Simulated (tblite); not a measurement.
CH$_{6}$FOSi$_{2}$: geometry relaxation (part 1 of 2)

CH$_{6}$FOSi$_{2}$, multiplicity 2, SMILES O[Si](F)C[SiH3], computed with GFN2-xTB geometry optimisation, gas phase (tblite 0.8.0).

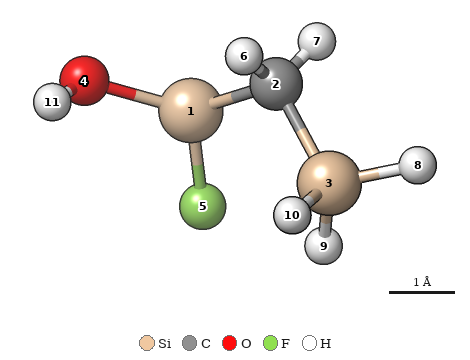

Figure 1. The starting structure (ball-and-stick view, seen at a tilt; atoms are numbered from 1 in the order of the input). Bond lengths as drawn: C–H 1.00 to 1.05 Å, C–Si 1.82 to 1.87 Å, F–Si 1.69 Å, H–O 0.97 Å, H–Si 1.41 to 1.42 Å and O–Si 1.76 Å.

Input
```
{"job": {"kind": "relax", "xc": "GFN2-xTB", "basis": "xTB"}, "charge": 0, "multiplicity": 2}
Si     1.943497    -0.629273    -0.634989
C      0.922348    -0.201059     0.876551
Si    -0.832782    -0.467489     0.487361
O      2.961606     0.642262    -1.294585
F      1.178575    -1.619623    -1.766114
H      1.094122     0.820468     1.076053
H      1.241020    -0.771845     1.635467
H     -1.500047    -0.917451     1.659831
H     -0.978420    -1.428103    -0.529623
H     -1.444587     0.757142     0.097133
H      2.636320     1.485995    -1.641957
```

The first line tells a small driver script what to run in tblite; the rest is the geometry in Å.

Machine: 1 CPU thread, shared host.

Launched with:
```bash
OMP_NUM_THREADS=1 python <driver script> task.json out
```

Output
```
step      E/eV     max force
  0    -475.01332    3.486
  1    -475.45935    1.978
  2    -475.67723    1.230
  3    -475.73171    0.940
  4    -475.79538    0.695
  5    -475.82052    0.452
  6    -475.84227    0.358
  7    -475.86166    0.426
  8    -475.88026    0.409
  9    -475.89254    0.375
 10    -475.90204    0.238
 11    -475.90984    0.246
 12    -475.91513    0.199
 13    -475.91819    0.188
 14    -475.92100    0.193
 15    -475.92449    0.204
 16    -475.92869    0.228
 17    -475.93344    0.253
 18    -475.93839    0.220
 19    -475.94278    0.163
 20    -475.94646    0.188
 21    -475.94948    0.185
 22    -475.95158    0.346
 23    -475.95236    0.330
 24    -475.95510    0.118
 25    -475.95644    0.118
 26    -475.95855    0.128
 27    -475.96014    0.145
 28    -475.96290    0.178
 29    -475.96523    0.172
 30    -475.96719    0.109
 31    -475.96839    0.132
 32    -475.97073    0.159
 33    -475.97369    0.321
 34    -475.97900    0.165
 35    -475.98135    0.352
 36    -475.98388    0.162
 37    -475.98462    0.072
 38    -475.98505    0.059
 39    -475.98585    0.087
 40    -475.98674    0.079
 41    -475.98779    0.069
 42    -475.98853    0.076
 43    -475.98908    0.079
 44    -475.98965    0.090
 45    -475.99031    0.076
 46    -475.99123    0.081
 47    -475.99266    0.119
 48    -475.99426    0.100
 49    -475.99516    0.068
 50    -475.99581    0.070
 51    -475.99653    0.074
 52    -475.99766    0.091
 53    -475.99949    0.116
 54    -476.00206    0.143
 55    -476.00484    0.138
 56    -476.00765    0.209
 57    -476.01081    0.176
 58    -476.01369    0.160
 59    -476.01761    0.132
 60    -476.02110    0.153
 61    -476.02581    0.183
 62    -476.03069    0.130
 63    -476.03396    0.174
 64    -476.03571    0.095
 65    -476.03573    0.113
 66    -476.03667    0.171
 67    -476.03720    0.074
 68    -476.03783    0.037
 69    -476.03893    0.058
 70    -476.03940    0.063
 71    -476.03971    0.051
 72    -476.03992    0.042
 73    -476.04022    0.042
 74    -476.04056    0.037
 75    -476.04089    0.040
 76    -476.04114    0.051
 77    -476.04136    0.047
 78    -476.04153    0.034
 79    -476.04168    0.029
 80    -476.04185    0.038
 81    -476.04205    0.054
 82    -476.04229    0.055
 83    -476.04253    0.042
 84    -476.04274    0.045
 85    -476.04294    0.040
 86    -476.04314    0.029
 87    -476.04339    0.051
 88    -476.04369    0.066
 89    -476.04406    0.064
 90    -476.04448    0.055
 91    -476.04484    0.050
 92    -476.04509    0.047
 93    -476.04531    0.049
 94    -476.04548    0.039
 95    -476.04565    0.041
 96    -476.04585    0.037
 97    -476.04614    0.041
 98    -476.04640    0.063
 99    -476.04664    0.058
100    -476.04679    0.033
101    -476.04690    0.033
102    -476.04704    0.033
103    -476.04729    0.047
104    -476.04772    0.060
105    -476.04831    0.083
106    -476.04896    0.089
107    -476.04949    0.068
108    -476.05004    0.061
109    -476.05050    0.054
110    -476.05081    0.082
111    -476.05118    0.069
112    -476.05158    0.053
113    -476.04915    0.199
114    -476.05242    0.069
115    -476.05277    0.059
116    -476.05223    0.145
117    -476.05360    0.042
118    -476.05393    0.038
119    -476.05470    0.104
120    -476.05512    0.047
121    -476.05538    0.051
122    -476.05547    0.022
123    -476.05554    0.036
124    -476.05560    0.031
125    -476.05566    0.021
126    -476.05571    0.019
127    -476.05579    0.023
128    -476.05583    0.019
129    -476.05586    0.011
130    -476.05587    0.006
```

Trajectory as extended XYZ (Å, eV, eV/Å), 27 frames, from step=0 to step=130
```
11
Properties=species:S:1:pos:R:3:forces:R:3 step=0 energy=-475.01332
Si    1.9435   -0.6293   -0.6350    2.5130   0.5410  -1.5950
C     0.9223   -0.2011    0.8766    0.3800   1.3860  -2.7880
Si   -0.8328   -0.4675    0.4874   -1.5760  -0.0670   0.1570
O     2.9616    0.6423   -1.2946   -1.9590  -1.5410   0.6700
F     1.1786   -1.6196   -1.7661    0.3890   1.1720   0.5650
H     1.0941    0.8205    1.0761    0.3100   1.1330   0.5210
H     1.2410   -0.7718    1.6355    1.0570  -1.8340   2.7700
H    -1.5000   -0.9175    1.6598   -0.4590  -0.3290   0.8110
H    -0.9784   -1.4281   -0.5296   -0.2720  -0.8760  -0.8770
H    -1.4446    0.7571    0.0971   -0.3400   0.8550  -0.3480
H     2.6363    1.4860   -1.6420   -0.0420  -0.4410   0.1140
11
Properties=species:S:1:pos:R:3:forces:R:3 step=5 energy=-475.82052
Si    2.0975   -0.6683   -0.6435    0.2450   0.2500   0.2860
C     0.9736   -0.1907    0.8154   -0.3300   0.0120  -0.1470
Si   -0.8971   -0.4769    0.4823    0.0230   0.0440   0.0260
O     2.8670    0.5894   -1.3015    0.1420  -0.2950  -0.0410
F     1.2165   -1.4944   -1.7398    0.0700   0.2740  -0.1320
H     1.1265    0.8543    1.1012    0.1460  -0.1520  -0.1050
H     1.2605   -0.7841    1.6737    0.0130  -0.0640   0.2010
H    -1.5426   -0.9446    1.7304    0.1060   0.1080  -0.2580
H    -1.0160   -1.4837   -0.5798   -0.1690   0.1200   0.1880
H    -1.4783    0.8221    0.0669    0.0650  -0.2600   0.0480
H     2.6140    1.4479   -1.6400   -0.3110  -0.0370  -0.0650
11
Properties=species:S:1:pos:R:3:forces:R:3 step=10 energy=-475.90204
Si    2.1556   -0.6574   -0.5900   -0.0070  -0.0390  -0.0310
C     0.9611   -0.2095    0.8167    0.2080  -0.0010   0.1100
Si   -0.8993   -0.4755    0.4773    0.1670  -0.0070  -0.0240
O     2.8996    0.5629   -1.3338    0.1800   0.1320   0.0830
F     1.2646   -1.3735   -1.7491   -0.0530  -0.0380  -0.1380
H     1.1633    0.8291    1.0789   -0.0780   0.0650   0.0290
H     1.2429   -0.7813    1.6990   -0.0830  -0.0420   0.0480
H    -1.5373   -0.9297    1.7051   -0.0650  -0.0210   0.1640
H    -1.0760   -1.4787   -0.5549   -0.0710  -0.1220  -0.1090
H    -1.4810    0.7947    0.0629   -0.0600   0.1620  -0.0720
H     2.5281    1.3899   -1.6469   -0.1390  -0.0890  -0.0620
11
Properties=species:S:1:pos:R:3:forces:R:3 step=15 energy=-475.92449
Si    2.1799   -0.6609   -0.5920   -0.1260   0.0000  -0.0560
C     0.9822   -0.2135    0.8274   -0.0170  -0.0660  -0.0270
Si   -0.8841   -0.4767    0.4712   -0.0870  -0.0090  -0.0100
O     2.9340    0.5817   -1.3069   -0.1440   0.0670   0.1290
F     1.2719   -1.3374   -1.7791    0.0980   0.0990   0.0820
H     1.1605    0.8324    1.0864    0.0100  -0.0470   0.0270
H     1.2290   -0.7891    1.7209    0.0350   0.0450  -0.0880
H    -1.5359   -0.9194    1.7150    0.0740   0.0630  -0.0710
H    -1.1059   -1.4923   -0.5585    0.0340   0.0580   0.0670
H    -1.4808    0.8026    0.0505    0.0860  -0.0770   0.0040
H     2.4709    1.3437   -1.6697    0.0360  -0.1330  -0.0560
11
Properties=species:S:1:pos:R:3:forces:R:3 step=20 energy=-475.94646
Si    2.1798   -0.6684   -0.5820    0.0430   0.0290   0.1050
C     0.9819   -0.2278    0.8247   -0.0660   0.0190   0.0890
Si   -0.8793   -0.4786    0.4639    0.0260   0.0170   0.0220
O     2.9148    0.6266   -1.2119   -0.0270   0.0440  -0.0160
F     1.2950   -1.2739   -1.8117   -0.0400  -0.0110  -0.0790
H     1.1580    0.8123    1.1053    0.0260   0.0240  -0.0910
H     1.2352   -0.7931    1.7151    0.0090  -0.1680   0.0840
H    -1.5120   -0.8858    1.7170   -0.0480  -0.0090   0.0710
H    -1.1232   -1.4970   -0.5481    0.0330  -0.0510  -0.0300
H    -1.4478    0.7977    0.0292   -0.0020   0.0670  -0.0530
H     2.4193    1.2590   -1.7363    0.0460   0.0400  -0.1030
11
Properties=species:S:1:pos:R:3:forces:R:3 step=25 energy=-475.95644
Si    2.1743   -0.6639   -0.5697    0.0060   0.0130  -0.0320
C     0.9762   -0.2384    0.8416    0.0260  -0.0500   0.0010
Si   -0.8813   -0.4771    0.4655   -0.0200   0.0010   0.0200
O     2.8869    0.6573   -1.1737    0.0200   0.0040  -0.0160
F     1.3044   -1.2479   -1.8275    0.0080   0.0180   0.0170
H     1.1618    0.8062    1.0992    0.0090  -0.0570   0.0600
H     1.2385   -0.8218    1.7214   -0.0530   0.0150   0.0420
H    -1.5109   -0.8721    1.7285   -0.0520   0.0130  -0.0120
H    -1.1169   -1.5051   -0.5458    0.0260   0.0110   0.0420
H    -1.4308    0.8055    0.0104    0.0120  -0.0200  -0.0170
H     2.4194    1.2282   -1.7848    0.0190   0.0530  -0.1040
11
Properties=species:S:1:pos:R:3:forces:R:3 step=30 energy=-475.96719
Si    2.1733   -0.6432   -0.5695    0.0240   0.0300   0.0030
C     0.9764   -0.2691    0.8598   -0.0250   0.0600   0.0210
Si   -0.8842   -0.4736    0.4795    0.0030  -0.0100  -0.0200
O     2.8531    0.7016   -1.1661   -0.0260   0.0410  -0.0580
F     1.3131   -1.2190   -1.8360   -0.0170  -0.0070   0.0030
H     1.1704    0.7693    1.1269   -0.0030   0.0500   0.0960
H     1.2171   -0.8503    1.7477    0.0520  -0.0660  -0.0700
H    -1.5433   -0.8514    1.7348   -0.0200   0.0440  -0.0420
H    -1.0950   -1.5121   -0.5230   -0.0230  -0.0410   0.0090
H    -1.4088    0.8041   -0.0173    0.0070  -0.0230   0.0180
H     2.4495    1.2146   -1.8716    0.0280  -0.0780   0.0410
11
Properties=species:S:1:pos:R:3:forces:R:3 step=35 energy=-475.98135
Si    2.1694   -0.5833   -0.5621   -0.0490  -0.0170   0.0330
C     0.9795   -0.2810    0.8938    0.0440  -0.0350   0.0520
Si   -0.8729   -0.4774    0.4825   -0.0880   0.0170  -0.0090
O     2.7747    0.8051   -1.1475   -0.0970   0.0820  -0.3280
F     1.3266   -1.1547   -1.8509    0.0310   0.0140   0.1020
H     1.1751    0.7292    1.2574   -0.0140  -0.0180  -0.0260
H     1.2220   -0.9412    1.7256    0.0240  -0.0480  -0.0520
H    -1.6048   -0.7736    1.7209    0.0550   0.0060  -0.0270
H    -1.0826   -1.5597   -0.4774    0.0120   0.0050   0.0400
H    -1.3590    0.7916   -0.0614   -0.0120   0.0280  -0.0540
H     2.4935    1.1159   -2.0159    0.0940  -0.0330   0.2680
11
Properties=species:S:1:pos:R:3:forces:R:3 step=40 energy=-475.98674
Si    2.1638   -0.5601   -0.5575    0.0330  -0.0300  -0.0170
C     0.9791   -0.2872    0.9023   -0.0120   0.0300   0.0290
Si   -0.8745   -0.4707    0.4827   -0.0760   0.0020  -0.0210
O     2.7543    0.8248   -1.1641    0.0060   0.0470  -0.0570
F     1.3224   -1.1590   -1.8307    0.0040  -0.0080   0.0360
H     1.1719    0.7126    1.2946    0.0030  -0.0200  -0.0190
H     1.2285   -0.9734    1.7084   -0.0090  -0.0590   0.0180
H    -1.6194   -0.7572    1.7156    0.0600   0.0240  -0.0200
H    -1.0705   -1.5730   -0.4585   -0.0030   0.0280   0.0320
H    -1.3540    0.7949   -0.0824    0.0150  -0.0260  -0.0280
H     2.5200    1.1192   -2.0451   -0.0210   0.0110   0.0470
11
Properties=species:S:1:pos:R:3:forces:R:3 step=45 energy=-475.99031
Si    2.1820   -0.5456   -0.5501   -0.0170   0.0280   0.0370
C     0.9795   -0.2986    0.9041    0.0190   0.0080  -0.0120
Si   -0.8772   -0.4592    0.4722    0.0710  -0.0160   0.0210
O     2.7588    0.8408   -1.1742   -0.0380  -0.0510   0.0000
F     1.3247   -1.1547   -1.8059    0.0170  -0.0280  -0.0230
H     1.1705    0.6936    1.3138    0.0220  -0.0080   0.0240
H     1.2220   -1.0042    1.6987   -0.0440   0.0130  -0.0320
H    -1.5999   -0.7356    1.7155   -0.0190   0.0460   0.0440
H    -1.0823   -1.5781   -0.4390   -0.0130  -0.0360  -0.0540
H    -1.3517    0.7948   -0.1182    0.0200  -0.0060  -0.0140
H     2.4952    1.1178   -2.0518   -0.0180   0.0510   0.0090
11
Properties=species:S:1:pos:R:3:forces:R:3 step=50 energy=-475.99581
Si    2.1938   -0.5208   -0.5395   -0.0140  -0.0160  -0.0270
C     0.9832   -0.3051    0.9068   -0.0080  -0.0280   0.0150
Si   -0.8672   -0.4561    0.4619   -0.0380   0.0080  -0.0120
O     2.7383    0.8626   -1.1916   -0.0060   0.0080   0.0020
F     1.3359   -1.1793   -1.7705    0.0490  -0.0200  -0.0330
H     1.1803    0.6621    1.3693    0.0070  -0.0170   0.0040
H     1.1911   -1.0557    1.6676    0.0620   0.0050   0.0320
H    -1.5781   -0.6691    1.7277   -0.0270   0.0290  -0.0290
H    -1.0938   -1.5941   -0.4260    0.0100  -0.0020   0.0280
H    -1.3269    0.7785   -0.1768    0.0110   0.0230  -0.0060
H     2.4650    1.1480   -2.0638   -0.0460   0.0110   0.0250
11
Properties=species:S:1:pos:R:3:forces:R:3 step=55 energy=-476.00484
Si    2.2116   -0.4724   -0.5221    0.0690  -0.0590   0.0020
C     0.9885   -0.3489    0.9272    0.0480  -0.0300  -0.0930
Si   -0.8595   -0.4368    0.4344    0.0950   0.0620   0.0790
O     2.6837    0.9166   -1.2165   -0.0780   0.0070   0.0120
F     1.4212   -1.2184   -1.7493    0.0030  -0.0140   0.0210
H     1.2056    0.5625    1.4826   -0.0620   0.0900  -0.0740
H     1.1866   -1.1564    1.6301   -0.0140  -0.0920  -0.0220
H    -1.5643   -0.4898    1.7186   -0.1090  -0.0110  -0.0370
H    -1.1249   -1.6338   -0.3643    0.0240   0.0430   0.0570
H    -1.2562    0.7639   -0.3095    0.0440  -0.0210   0.0150
H     2.3294    1.1845   -2.0662   -0.0210   0.0250   0.0400
```
